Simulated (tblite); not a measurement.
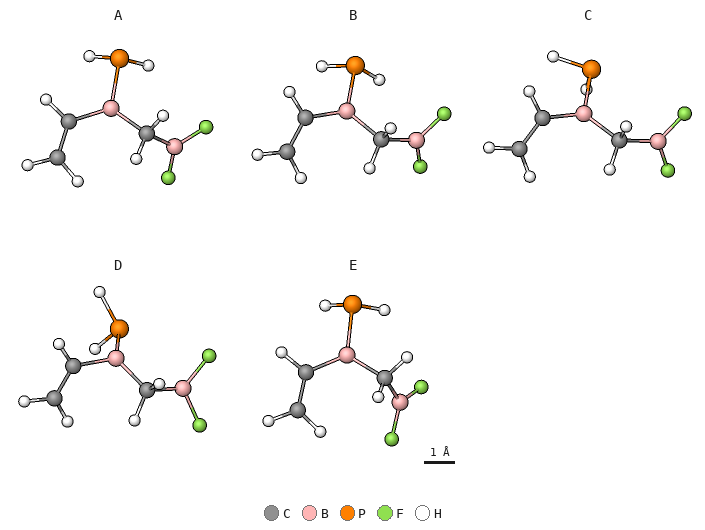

5 geometries from one relaxation of C₃H₇B₂F₂P, in shuffled order. Style: ball-and-stick. Shown from a free direction.

All numbers below come from GFN2-xTB geometry optimisation, gas phase (tblite). 

Q: Order the frames from highest to lowest energy.

A: D, C, B, A, E. They are steps 0, 38, 68, 122, 166, at +192.7 kJ/mol, +27.6 kJ/mol, +10.6 kJ/mol, +6.39 kJ/mol relative to the last. The atom that moves furthest after the best rigid fit is an H atom (2.57 Å). By element the largest moves are H 2.57 Å, F 1.81 Å, P 1.29 Å, B 0.79 Å, C 0.50 Å. Among the contacts that change: B–F 1.449 → 1.321 Å, H–P 1.477 → 1.382 Å, C–H 1.130 → 1.089 Å, B–P 1.925 → 1.885 Å. Bond angles that change, for instance: H–P–H 105.2° → 95.9°, B–P–H 107.3° → 99.3°, C–B–F 115.9° → 123.6°. The energy falls by 192.7 kJ/mol in 166 geometry steps.

Time and hardware: the GFN2-xTB geometry optimisation behind this (15 atoms in its input) took 3.4 s on one thread of Intel Xeon at 2.5 GHz, with a peak memory of 0.18 GiB. The host was shared, so the time is rough.
